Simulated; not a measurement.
# Run report: PmSe, single-point calculation

The run: single-point calculation of PmSe (2 atoms in the cell). Method and program: DFT r2SCAN, scalar-relativistic, plane waves, PAW.

The structure was built on a prototype by a generator; it need not be a known phase. The run did not end well. It belongs to a series of runs on one base structure; here: volume 27.586 Å³/atom. Figures and captions count atoms from 1; the log counts them from 0 in places.

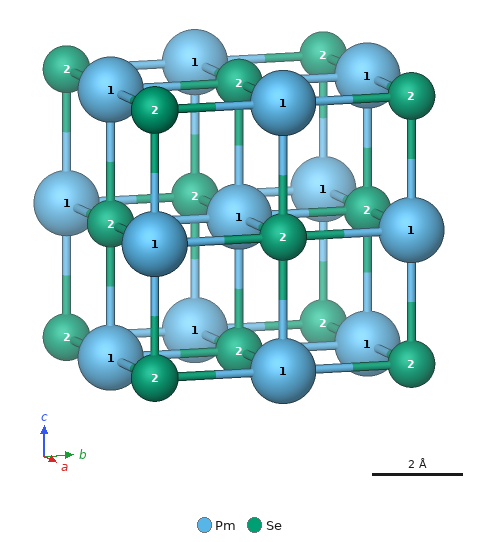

Figure 1. The input geometry (ball-and-stick view of the cell 4 times as large as that of the calculation, set on its symmetry axes, seen slightly off an axis; atoms are numbered from 1 in the order of the input). An atom can appear more than once, as a periodic image. Near neighbours in the periodic cell (some may lie outside the picture): Pm has 6 Se at 3.02 Å; Se has 6 Pm at 3.02 Å.

**The input**
```yaml
crystal:
  lattice:
    - [0.0, 3.0215551917, 3.0215551917]
    - [3.0215551917, 0.0, 3.0215551917]
    - [3.0215551917, 3.0215551917, 0.0]
  atoms:
    - { symbol: Pm, position: [0.5, 0.5, 0.5], spin: 4.95 }
    - { symbol: Se, position: [0.0, 0.0, 0.0] }
basis:
  ecutwfc: 600
  ecutrho_ratio: 5
kpoints:
  mp_grid: { grid: [10, 10, 10] }
hamiltonian:
  xc: r2scan
scf:
  occupations: { method: gaussian, width: 0.05 }
  lower_state_search: light
output:
  forces: true
  stress: true
  eigenvalues: true
  populations: true
magnetization:
  spin_polarized: true
```

Hardware: 2 threads of Arm Neoverse V1, 24 GiB of memory available, shared host.

Launch command:
```bash
dft run input.yaml --threads 2 --pin off --max-ram 2662MiB --backend cpu --events-out ev --progress --plain --runs-dir out
```

**The program's output**
```
Pm: projections on atomic orbitals take those of the free atom [Kr 4d10] 4f5 5s2 5p6 5d0 6s2, of charge +0.00 (hamiltonian.pseudopotentials.projection_atoms); the dataset's partial waves leave at most 2.4e-5 of an orbital's norm unspanned inside its sphere
band count auto-derived: 24 (N_el = 31.0; filled up to band 16; 22 by the electrons, moments and atoms)
Engine: dft, aarch64-unknown-linux-gnu
Pseudopotentials: kind: paw
Pseudopotential: Pm, paw, valence charge 15, recommended cutoff 590 eV (normal), Pm.paw
Pseudopotential: Se, paw, valence charge 16, recommended cutoff 500 eV (meta_gga), Se.paw
Functional definition: r2SCAN
  parameter k0 = 0.174
  parameter k1 = 0.065
  parameter a1 = 4.9479
  exchange = r2scan_x(k0 = k0, k1 = k1, a1 = a1)
  correlation = r2scan_c
Crystal: 2 atoms, lattice volume = 55.172 Å³
Basis set: ecut = 600 eV, 1837 PW (Γ), exchange–correlation on 160×160×160 points (64 copies of the dense FFT grid, shifted against one another)
Bands: 24, of which v1, the nominal top of the filled ones, is band 16 counted from 1 (15 counted from 0)
Symmetry: 48 space group operations
Space group: Fm-3m (ITA 225), of the structure as read, at distance tolerance 3.8e-5 Å
Magnetic group: BNS 225.116 (UNI 1618), of the structure as read, at distance tolerance 3.8e-5 Å
k-points: 47 of 1000
Non-local potential: Pm, projectors of the file, l = 0: 3, l = 1: 3, l = 2: 3, l = 3: 4
Non-local potential: Se, projectors of the file, l = 0: 2, l = 1: 2, l = 2: 3, l = 3: 1
PAW form: soft (Blöchl's): semilocal exchange-correlation on the pseudo side does not see the compensation charge
PAW frozen core: Pm, regenerated for the run's functional (the file was generated under x = pbe(κ = 0.804, μ = 0.2195149727645171), c = pbe(β = 0.06672455060314922))
PAW frozen core: Se, regenerated for the run's functional (the file was generated under x = pbe(κ = 0.804, μ = 0.2195149727645171), c = pbe(β = 0.06672455060314922))
PAW one-centre angular grid: Pm, 2702 points (default); XC on 289 of its mesh's 879 points in the sphere
PAW one-centre angular grid: Se, 590 points (default); XC on 160 Gauss nodes
Initial density: superposition of atomic densities (chi_scale 0.1, normalization cell)
Starting moments: Σ|m| = 4.95 μB on 1 of 2 sites
Initial wavefunctions: pseudopotential atomic-orbital guess
Functional: x = r2scan, c = r2scan; τ floored in thin density (d = 2e-4 eV/Å³)
iter 1 solved again at ethr=2.19e-3 eV; its pass at ethr=3.10e-3 eV (dr2=6.79e-1 eV) is discarded
SCF iter   1: F=—  HF=-13268.037726 eV  |F-HF|=—  |Δ(HF+E_count)|=         —  Δρ=8.43e-2 (↑8.43e-2 ↓1.44e-2)  dr2=6.54e-1  dr2_τ=2.21e-2  dr2_m=9.08e-1  M=4.795 μB ∫|m|=4.887 μB  β_m=1.00  ethr=2.19e-3  ⟨swp⟩=2.0  Hψ=12127  notcnv=0
Mixer restart at iter 1: flushing history
preconditioner: auto → Kerker (q_TF=auto, 2.478 Å⁻¹)  [metal: Δε(μ)=0.002 eV  Ē_g=12.402 eV  σ=0.050 eV  W_gap=0.03  n_scr=14 (ndim 8)  ℏωp=21.8 eV  f_vac=0.000  D(μ)=17.08/eV (n_scr^D=386)]
spin=Collinear: Kerker preconditioning applied to the charge; magnetization (m = ρ↑ − ρ↓) channel mixes plain (no charge-response kernel on spin).
SCF iter   2: F=—  HF=-13268.373955 eV  |F-HF|=—  |Δ(HF+E_count)|=   3.36e-1  Δρ=5.46e-2 (↑5.46e-2 ↓3.07e-2)  dr2=5.17e-1  dr2_τ=5.30e-1  dr2_m=7.88e-2  M=4.770 μB ∫|m|=4.890 μB  β_m=1.00  ethr=2.11e-3  ⟨swp⟩=2.5  Hψ=4209  notcnv=0  defer=122  κ⁻¹=1.0e0(r=1)
SCF iter   3: F=—  HF=-13268.667167 eV  |F-HF|=—  |Δ(HF+E_count)|=   2.93e-1  Δρ=3.75e-2 (↑3.75e-2 ↓3.03e-2)  dr2=3.65e-1  dr2_τ=5.40e-1  dr2_m=7.57e-3  M=4.773 μB ∫|m|=4.894 μB  β_m=1.00  ethr=1.67e-3  ⟨swp⟩=2.0  Hψ=3124  notcnv=0  defer=124  κ⁻¹=3.4e-2(r=2)
SCF iter   4: F=—  HF=-13269.491134 eV  |F-HF|=—  |Δ(HF+E_count)|=   8.24e-1  Δρ=1.69e-2 (↑1.69e-2 ↓5.70e-3)  dr2=8.92e-2  dr2_τ=1.33e-3  dr2_m=3.96e-2  M=4.802 μB ∫|m|=4.922 μB  β_m=1.00  ethr=1.18e-3  ⟨swp⟩=2.9  Hψ=3829  notcnv=0  defer=152  κ⁻¹=6.3e-3(r=3)
SCF iter   5: F=—  HF=-13269.539816 eV  |F-HF|=—  |Δ(HF+E_count)|=         —  Δρ=6.43e-3 (↑6.43e-3 ↓5.46e-3)  dr2=3.59e-2  dr2_τ=7.86e-4  dr2_m=3.28e-4  M=4.802 μB ∫|m|=4.929 μB  β_m=1.00  ethr=2.88e-4  ⟨swp⟩=2.3  Hψ=4017  notcnv=0  defer=162
Mixer restart at iter 5: flushing history
SCF iter   6: F=—  HF=-13269.567173 eV  |F-HF|=—  |Δ(HF+E_count)|=   2.74e-2  Δρ=4.91e-3 (↑4.91e-3 ↓4.36e-3)  dr2=2.60e-2  dr2_τ=3.84e-4  dr2_m=5.71e-5  M=4.802 μB ∫|m|=4.932 μB  β_m=1.00  ethr=1.16e-4  ⟨swp⟩=2.0  Hψ=2779  notcnv=0  defer=161  κ⁻¹=1.0e0(r=1)
SCF iter   7: F=—  HF=-13269.611846 eV  |F-HF|=—  |Δ(HF+E_count)|=   4.47e-2  Δρ=1.22e-3 (↑1.22e-3 ↓1.22e-3)  dr2=4.70e-3  dr2_τ=1.43e-5  dr2_m=6.16e-6  M=4.807 μB ∫|m|=4.942 μB  β_m=1.00  ethr=8.40e-5  ⟨swp⟩=2.4  Hψ=3986  notcnv=0  defer=160  κ⁻¹=2.4e-2(r=2)
SCF iter   8: F=—  HF=-13269.610680 eV  |F-HF|=—  |Δ(HF+E_count)|=   1.17e-3  Δρ=1.35e-3 (↑1.33e-3 ↓1.35e-3)  dr2=1.96e-3  dr2_τ=2.62e-5  dr2_m=5.81e-6  M=4.813 μB ∫|m|=4.948 μB  β_m=1.00  ethr=1.51e-5  ⟨swp⟩=2.2  Hψ=4211  notcnv=0  defer=169  κ⁻¹=1.1e-2(r=3)
SCF iter   9: F=—  HF=-13269.612701 eV  |F-HF|=—  |Δ(HF+E_count)|=   2.02e-3  Δρ=4.91e-4 (↑4.91e-4 ↓4.33e-4)  dr2=1.36e-4  dr2_τ=5.27e-6  dr2_m=8.11e-6  M=4.818 μB ∫|m|=4.951 μB  β_m=1.00  ethr=6.33e-6  ⟨swp⟩=2.0  Hψ=3586  notcnv=0  defer=170  κ⁻¹=1.9e-3(r=4)
SCF iter  10: F=—  HF=-13269.613158 eV  |F-HF|=—  |Δ(HF+E_count)|=   4.57e-4  Δρ=3.34e-4 (↑3.34e-4 ↓3.04e-4)  dr2=9.05e-5  dr2_τ=2.39e-6  dr2_m=1.98e-6  M=4.815 μB ∫|m|=4.949 μB  β_m=1.00  ethr=4.39e-7  ⟨swp⟩=1.5  Hψ=2559  notcnv=0  defer=170  κ⁻¹=8.6e-4(r=5)
SCF iter  11: F=—  HF=-13269.613467 eV  |F-HF|=—  |Δ(HF+E_count)|=   3.09e-4  Δρ=2.22e-4 (↑2.22e-4 ↓1.76e-4)  dr2=6.04e-5  dr2_τ=5.69e-7  dr2_m=7.22e-7  M=4.813 μB ∫|m|=4.946 μB  β_m=1.00  ethr=2.92e-7  ⟨swp⟩=2.1  Hψ=2841  notcnv=0  defer=170  κ⁻¹=1.5e-4(r=6)
SCF iter  12: F=—  HF=-13269.613614 eV  |F-HF|=—  |Δ(HF+E_count)|=   1.47e-4  Δρ=1.15e-4 (↑1.15e-4 ↓9.70e-5)  dr2=2.30e-5  dr2_τ=1.80e-7  dr2_m=3.94e-7  M=4.812 μB ∫|m|=4.945 μB  β_m=1.00  ethr=1.95e-7  ⟨swp⟩=2.0  Hψ=3272  notcnv=0  defer=168  κ⁻¹=5.4e-5(r=7)
SCF iter  13: F=—  HF=-13269.613645 eV  |F-HF|=—  |Δ(HF+E_count)|=   3.10e-5  Δρ=4.89e-5 (↑4.89e-5 ↓4.23e-5)  dr2=1.52e-6  dr2_τ=5.00e-8  dr2_m=1.14e-7  M=4.811 μB ∫|m|=4.944 μB  β_m=1.00  ethr=7.42e-8  ⟨swp⟩=2.0  Hψ=3288  notcnv=0  defer=170  κ⁻¹=6.1e-6(r=8)
SCF iter  14: F=—  HF=-13269.800583 eV  |F-HF|=—  |Δ(HF+E_count)|=         —  Δρ=1.02e-1 (↑1.02e-1 ↓7.08e-4)  dr2=2.07e-1  dr2_τ=2.79e-2  dr2_m=1.31e0  M=4.876 μB ∫|m|=5.019 μB  β_m=1.00  ethr=4.91e-9  ⟨swp⟩=2.0  Hψ=3731  notcnv=0  defer=170
Mixer restart at iter 14: flushing history
SCF iter  15: F=—  HF=-13268.709361 eV  |F-HF|=—  |Δ(HF+E_count)|=         —  Δρ=5.69e-3 (↑5.69e-3 ↓1.20e-3)  dr2=8.38e-3  dr2_τ=9.82e-5  dr2_m=3.06e-3  M=4.923 μB ∫|m|=5.073 μB  β_m=1.00  ethr=1.61e-4  ⟨swp⟩=2.9  Hψ=4200  notcnv=0  defer=170
Mixer restart at iter 15: flushing history
SCF iter  16: F=—  HF=-13271.001543 eV  |F-HF|=—  |Δ(HF+E_count)|=         —  Δρ=1.21e-1 (↑1.21e-1 ↓1.42e-3)  dr2=3.08e-1  dr2_τ=3.84e-2  dr2_m=1.84e0  M=4.804 μB ∫|m|=4.947 μB  β_m=1.00  ethr=1.61e-4  ⟨swp⟩=2.6  Hψ=3550  notcnv=0  defer=133
Mixer restart at iter 16: flushing history
SCF iter  17: F=—  HF=-13269.816264 eV  |F-HF|=—  |Δ(HF+E_count)|=    1.19e0  Δρ=6.72e-3 (↑6.72e-3 ↓1.46e-3)  dr2=5.97e-3  dr2_τ=2.06e-4  dr2_m=3.93e-3  M=4.793 μB ∫|m|=4.918 μB  β_m=1.00  ethr=1.61e-4  ⟨swp⟩=3.1  Hψ=4454  notcnv=0  defer=130
SCF iter  18: F=—  HF=-13269.820423 eV  |F-HF|=—  |Δ(HF+E_count)|=   4.16e-3  Δρ=3.60e-3 (↑3.60e-3 ↓2.80e-3)  dr2=5.54e-3  dr2_τ=1.17e-4  dr2_m=1.48e-4  M=4.783 μB ∫|m|=4.904 μB  β_m=1.00  ethr=1.93e-5  ⟨swp⟩=2.7  Hψ=3750  notcnv=0  defer=109  κ⁻¹=1.0e0(r=1)
SCF iter  19: F=—  HF=-13269.824764 eV  |F-HF|=—  |Δ(HF+E_count)|=   4.34e-3  Δρ=2.74e-3 (↑2.74e-3 ↓2.23e-3)  dr2=4.57e-3  dr2_τ=6.08e-5  dr2_m=4.78e-5  M=4.775 μB ∫|m|=4.893 μB  β_m=1.00  ethr=1.79e-5  ⟨swp⟩=1.5  Hψ=2379  notcnv=0  defer=111  κ⁻¹=3.7e-2(r=2)
SCF iter  20: F=—  HF=-13269.834618 eV  |F-HF|=—  |Δ(HF+E_count)|=   9.85e-3  Δρ=8.77e-4 (↑8.77e-4 ↓7.13e-4)  dr2=2.07e-3  dr2_τ=5.59e-6  dr2_m=1.17e-5  M=4.735 μB ∫|m|=4.852 μB  β_m=1.00  ethr=1.47e-5  ⟨swp⟩=2.1  Hψ=3980  notcnv=0  defer=112  κ⁻¹=7.9e-3(r=3)
SCF iter  21: F=—  HF=-13269.836062 eV  |F-HF|=—  |Δ(HF+E_count)|=   1.44e-3  Δρ=1.08e-3 (↑9.36e-4 ↓1.08e-3)  dr2=8.09e-4  dr2_τ=1.45e-5  dr2_m=4.35e-6  M=4.702 μB ∫|m|=4.820 μB  β_m=1.00  ethr=6.67e-6  ⟨swp⟩=2.1  Hψ=4313  notcnv=0  defer=113  κ⁻¹=5.9e-3(r=4)
SCF iter  22: F=—  HF=-13269.836237 eV  |F-HF|=—  |Δ(HF+E_count)|=   1.75e-4  Δρ=4.32e-4 (↑4.32e-4 ↓2.79e-4)  dr2=1.69e-4  dr2_τ=1.92e-6  dr2_m=1.40e-5  M=4.694 μB ∫|m|=4.811 μB  β_m=1.00  ethr=2.61e-6  ⟨swp⟩=2.0  Hψ=3780  notcnv=0  defer=113  κ⁻¹=1.2e-3(r=5)
SCF iter  23: F=—  HF=-13269.836394 eV  |F-HF|=—  |Δ(HF+E_count)|=   1.57e-4  Δρ=2.09e-4 (↑2.06e-4 ↓2.09e-4)  dr2=8.79e-5  dr2_τ=1.09e-6  dr2_m=8.54e-6  M=4.705 μB ∫|m|=4.821 μB  β_m=1.00  ethr=5.46e-7  ⟨swp⟩=2.0  Hψ=3644  notcnv=0  defer=109  κ⁻¹=5.5e-4(r=6)
SCF iter  24: F=—  HF=-13269.836400 eV  |F-HF|=—  |Δ(HF+E_count)|=   6.46e-6  Δρ=1.07e-4 (↑7.71e-5 ↓1.07e-4)  dr2=1.10e-5  dr2_τ=1.31e-7  dr2_m=6.23e-7  M=4.705 μB ∫|m|=4.821 μB  β_m=1.00  ethr=2.84e-7  ⟨swp⟩=2.0  Hψ=3148  notcnv=0  defer=109  κ⁻¹=4.3e-4(r=7)
SCF iter  25: F=—  HF=-13269.836405 eV  |F-HF|=—  |Δ(HF+E_count)|=   4.91e-6  Δρ=6.20e-5 (↑5.92e-5 ↓6.20e-5)  dr2=2.41e-6  dr2_τ=9.95e-8  dr2_m=4.17e-8  M=4.705 μB ∫|m|=4.822 μB  β_m=1.00  ethr=3.54e-8  ⟨swp⟩=2.0  Hψ=2827  notcnv=0  defer=109  κ⁻¹=1.3e-4(r=8)
SCF iter  26: F=—  HF=-13269.836410 eV  |F-HF|=—  |Δ(HF+E_count)|=   4.76e-6  Δρ=6.58e-5 (↑6.58e-5 ↓2.66e-5)  dr2=1.81e-6  dr2_τ=2.63e-8  dr2_m=4.11e-7  M=4.706 μB ∫|m|=4.823 μB  β_m=1.00  ethr=7.79e-9  ⟨swp⟩=2.0  Hψ=3299  notcnv=0  defer=109  κ⁻¹=7.8e-5(r=8)
SCF iter  27: F=—  HF=-13269.836411 eV  |F-HF|=—  |Δ(HF+E_count)|=   6.50e-7  Δρ=2.13e-5 (↑2.13e-5 ↓1.01e-5)  dr2=2.38e-7  dr2_τ=3.40e-9  dr2_m=7.69e-8  M=4.705 μB ∫|m|=4.822 μB  β_m=1.00  ethr=5.84e-9  ⟨swp⟩=2.0  Hψ=3299  notcnv=0  defer=109  κ⁻¹=6.3e-5(r=8)
SCF iter  28: F=—  HF=-13269.836412 eV  |F-HF|=—  |Δ(HF+E_count)|=   7.86e-7  Δρ=1.02e-5 (↑1.02e-5 ↓6.49e-6)  dr2=5.67e-8  dr2_τ=1.38e-9  dr2_m=5.97e-9  M=4.705 μB ∫|m|=4.822 μB  β_m=1.00  ethr=7.69e-10  ⟨swp⟩=2.0  Hψ=3299  notcnv=0  defer=109  κ⁻¹=4.8e-6(r=8)
SCF iter  29: F=—  HF=-13269.836412 eV  |F-HF|=—  |Δ(HF+E_count)|=   1.77e-7  Δρ=7.86e-6 (↑7.86e-6 ↓3.64e-6)  dr2=2.49e-8  dr2_τ=2.40e-10  dr2_m=4.57e-9  M=4.706 μB ∫|m|=4.822 μB  β_m=1.00  ethr=1.83e-10  ⟨swp⟩=2.0  Hψ=3286  notcnv=0  defer=106  κ⁻¹=5.0e-6(r=8)
SCF iter  30: F=-13269.836412 eV  HF=-13269.836412 eV  |F-HF|=3.39e-8  |Δ(HF+E_count)|=   2.89e-8  Δρ=1.44e-5 (↑1.44e-5 ↓3.52e-6)  dr2=8.28e-8  dr2_τ=1.12e-9  dr2_m=3.10e-8  M=4.706 μB ∫|m|=4.822 μB  ethr=8.02e-11  ⟨swp⟩=4.5  Hψ=8065  notcnv=0
SCF 1 converged in 30 iterations: F = -13269.836412 eV  dr2 = 8.28e-8
  greatest PAW one-centre occupation: 1.000 electrons in one spin orbital (limit 2), on the Se atom at site 1 (counted from 0), in its partial waves of l = 2
Symmetry: 16 space group operations
k-points: 102 of 1000
Initial density: read from a saved state, or passed on in memory by an earlier SCF of this step, an earlier step, the calling program or the single point that the run made first
Starting moments: Σ|m| = 4.95 μB on 1 of 2 sites; this step starts from the density that it was given
Initial wavefunctions: those read from a saved state, or passed on in memory by an earlier step or the calling program
iter 1 solved again at ethr=2.67e-10 eV; its pass at ethr=3.23e-6 eV (dr2=8.28e-8 eV) is discarded
SCF iter   1: F=—  HF=-13269.836412 eV  |F-HF|=—  |Δ(HF+E_count)|=         —  Δρ=1.44e-5 (↑1.44e-5 ↓3.52e-6)  dr2=8.28e-8  dr2_τ=1.12e-9  dr2_m=3.10e-8  M=4.706 μB ∫|m|=4.822 μB  ethr=2.67e-10  ⟨swp⟩=1.0  Hψ=26050  notcnv=0
preconditioner: auto → Kerker (q_TF=auto, 2.478 Å⁻¹)  [metal: Δε(μ)=0.002 eV  Ē_g=12.176 eV  σ=0.050 eV  W_gap=0.03  n_scr=14 (ndim 8)  ℏωp=21.8 eV  f_vac=0.000  D(μ)=10.25/eV (n_scr^D=168)]
spin=Collinear: Kerker preconditioning applied to the charge; magnetization (m = ρ↑ − ρ↓) channel mixes plain (no charge-response kernel on spin).
SCF iter   2: F=—  HF=-13269.903777 eV  |F-HF|=—  |Δ(HF+E_count)|=   6.74e-2  Δρ=4.43e-3 (↑4.43e-3 ↓1.14e-3)  dr2=9.82e-3  dr2_τ=5.49e-5  dr2_m=1.91e-3  M=4.708 μB ∫|m|=4.826 μB  ethr=3.23e-6  ⟨swp⟩=1.0  Hψ=24724  notcnv=0
SCF iter   3: F=—  HF=-13269.905342 eV  |F-HF|=—  |Δ(HF+E_count)|=   1.57e-3  Δρ=5.19e-4 (↑5.19e-4 ↓9.63e-5)  dr2=1.25e-4  dr2_τ=7.99e-7  dr2_m=3.19e-5  M=4.769 μB ∫|m|=4.889 μB  ethr=3.23e-6  ⟨swp⟩=1.0  Hψ=13438  notcnv=0
SCF iter   4: F=—  HF=-13269.905351 eV  |F-HF|=—  |Δ(HF+E_count)|=   8.13e-6  Δρ=6.49e-5 (↑6.49e-5 ↓1.51e-5)  dr2=1.78e-6  dr2_τ=1.60e-8  dr2_m=5.26e-7  M=4.776 μB ∫|m|=4.896 μB  ethr=5.11e-7  ⟨swp⟩=1.0  Hψ=10608  notcnv=0
SCF iter   5: F=-13269.905350 eV  HF=-13269.905350 eV  |F-HF|=7.18e-9  |Δ(HF+E_count)|=   7.16e-8  Δρ=5.29e-6 (↑5.29e-6 ↓1.09e-6)  dr2=1.29e-8  dr2_τ=1.56e-10  dr2_m=2.95e-9  M=4.775 μB ∫|m|=4.896 μB  ethr=3.23e-10  ⟨swp⟩=2.0  Hψ=12428  notcnv=0
SCF iter   6: F=-13269.905350 eV  HF=-13269.905350 eV  |F-HF|=7.06e-9  |Δ(HF+E_count)|=  1.15e-10  Δρ=5.31e-6 (↑5.31e-6 ↓1.07e-6)  dr2=1.30e-8  dr2_τ=1.58e-10  dr2_m=2.96e-9  M=4.775 μB ∫|m|=4.896 μB  ethr=4.17e-11  ⟨swp⟩=1.0  Hψ=14857  notcnv=0
SCF 2 converged in 6 iterations: F = -13269.905350 eV  dr2 = 1.30e-8
iter 1 solved again at ethr=4.22e-11 eV; its pass at ethr=3.10e-3 eV (dr2=1.31e-8 eV) is discarded
SCF iter   1: F=-13269.905350 eV  HF=-13269.905350 eV  |F-HF|=7.05e-9  |Δ(HF+E_count)|=         —  Δρ=5.30e-6 (↑5.30e-6 ↓1.07e-6)  dr2=1.30e-8  dr2_τ=1.59e-10  dr2_m=2.95e-9  M=4.775 μB ∫|m|=4.896 μB  β_m=1.20  ethr=4.22e-11  ⟨swp⟩=1.9  Hψ=22091  notcnv=0
preconditioner: auto → Kerker (q_TF=auto, 2.478 Å⁻¹)  [metal: Δε(μ)=0.002 eV  Ē_g=12.228 eV  σ=0.050 eV  W_gap=0.02  n_scr=14 (ndim 8)  ℏωp=21.8 eV  f_vac=0.000  D(μ)=4.98/eV (n_scr^D=58)]
spin=Collinear: Kerker preconditioning applied to the charge; magnetization (m = ρ↑ − ρ↓) channel mixes plain (no charge-response kernel on spin).
SCF iter   2: F=-13269.905350 eV  HF=-13269.905350 eV  |F-HF|=4.86e-10  |Δ(HF+E_count)|=   2.01e-9  Δρ=4.69e-6 (↑4.69e-6 ↓2.59e-6)  dr2=3.00e-9  dr2_τ=2.34e-10  dr2_m=6.07e-9  M=4.775 μB ∫|m|=4.896 μB  ethr=4.18e-11  ⟨swp⟩=4.3  Hψ=14051  notcnv=0
SCF 3 converged in 2 iterations: F = -13269.905350 eV  dr2 = 3.00e-9
Symmetry: 8 space group operations
k-points: 171 of 1000
iter 1 solved again at ethr=9.67e-12 eV; its pass at ethr=3.23e-6 eV (dr2=3.00e-9 eV) is discarded
SCF iter   1: F=-13269.905350 eV  HF=-13269.905350 eV  |F-HF|=4.84e-10  |Δ(HF+E_count)|=         —  Δρ=4.70e-6 (↑4.70e-6 ↓2.59e-6)  dr2=3.00e-9  dr2_τ=2.34e-10  dr2_m=6.07e-9  M=4.775 μB ∫|m|=4.896 μB  ethr=9.67e-12  ⟨swp⟩=1.0  Hψ=43807  notcnv=0
preconditioner: auto → Kerker (q_TF=auto, 2.478 Å⁻¹)  [metal: Δε(μ)=0.002 eV  Ē_g=12.228 eV  σ=0.050 eV  W_gap=0.02  n_scr=14 (ndim 8)  ℏωp=21.8 eV  f_vac=0.000  D(μ)=4.97/eV (n_scr^D=58)]
spin=Collinear: Kerker preconditioning applied to the charge; magnetization (m = ρ↑ − ρ↓) channel mixes plain (no charge-response kernel on spin).
SCF iter   2: F=-13270.004523 eV  HF=-13270.017854 eV  |F-HF|=1.33e-2  |Δ(HF+E_count)|=   1.13e-1  Δρ=7.00e-3 (↑7.00e-3 ↓1.82e-3)  dr2=1.88e-2  dr2_τ=9.57e-5  dr2_m=5.44e-3  M=4.732 μB ∫|m|=4.860 μB  ethr=3.23e-6  ⟨swp⟩=1.0  Hψ=44740  notcnv=0
SCF iter   3: F=-13270.024266 eV  HF=-13270.024478 eV  |F-HF|=2.12e-4  |Δ(HF+E_count)|=   6.62e-3  Δρ=1.25e-3 (↑1.25e-3 ↓2.17e-4)  dr2=3.64e-4  dr2_τ=3.99e-6  dr2_m=2.20e-4  M=4.670 μB ∫|m|=4.792 μB  ethr=3.23e-6  ⟨swp⟩=1.0  Hψ=23624  notcnv=0
```

**What the run reported**

- outcome: stopped at the time limit
- space group (tolerance 0.01 Å): Fm-3m (225)
- wall time: 6 min (CPU time 12 min)
- peak memory: 2 GiB

**Diagnosis**

The run was cut off by its time limit, so the output is incomplete.
